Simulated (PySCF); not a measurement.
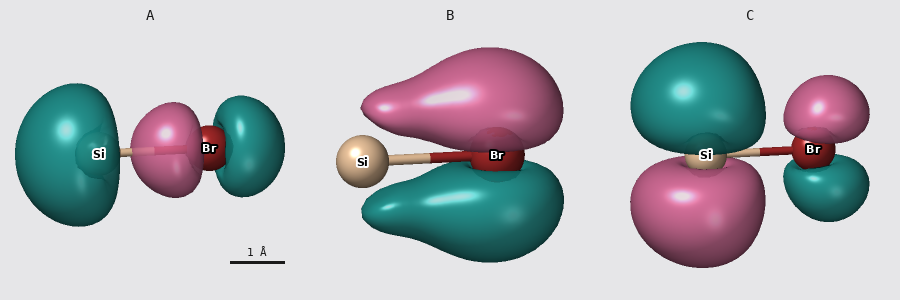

Figure. SiBr (charge +1). Three frontier orbitals, each drawn at the value that holds 80 % of its norm (teal and pink are the two phases), in no order; of a degenerate pair one member is drawn.

The calculation used PBE0/def2-SVP, non-relativistic Hamiltonian with scalar-relativistic core potentials where named, at a bond length of 2.125 Å (PySCF 2.14.0).

Question: Label each orbital by symmetry, say whether it is occupied, and order them by energy.

Answer: Orbital B: π, occupied, −16.00 eV; mainly on Br (85 %).
Orbital A: σ, occupied, −15.66 eV; shared between the atoms (Si 65 %, Br 35 %).
Orbital C: π, empty, −9.57 eV; mainly on Si (85 %).
